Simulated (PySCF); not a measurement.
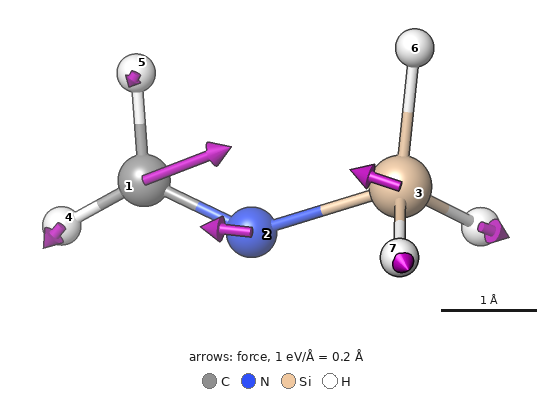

Starting geometry of CH$_{5}$NSi with the computed forces as purple arrows. The picture is a ball-and-stick view, seen at a tilt.

The start comes from GFN2-xTB. Its atoms were then displaced at random by about 0.03 Å.

The calculation used PBE0-D3(BJ)/def2-SVP geometry optimisation, gas phase (PySCF 2.14.0, density-fitted response routines). 

Is this structure relaxed? If not, where do the atoms go?

It isn't relaxed: the largest force vector, on the C atom, is 5.36 eV/Å. The final displacements follow the starting forces only in part (cosine between the two patterns 0.30). The atom that moves furthest after the best rigid fit is an H atom (0.26 Å). Largest moves by element: H 0.26 Å, N 0.16 Å, Si 0.13 Å, C 0.09 Å. Among the contacts that change: H–Si 1.403 → 1.491 Å, C–H 1.061 → 1.107 Å, C–N 1.301 → 1.261 Å, C–H 1.140 → 1.113 Å. Among the angles between lasting bonds that change: C–N–Si 139.0° → 124.9°, H–Si–H 118.3° → 109.2°, N–Si–H 100.0° → 108.0°. The energy falls by 47.1 kJ/mol in 8 geometry steps.

Cost: the PBE0-D3(BJ)/def2-SVP geometry optimisation behind this (8 atoms in its input) took 8.1 s of wall time on one thread of Intel Xeon 6975P-C, with a peak memory of 0.3 GiB. The host was shared, so the time is rough.
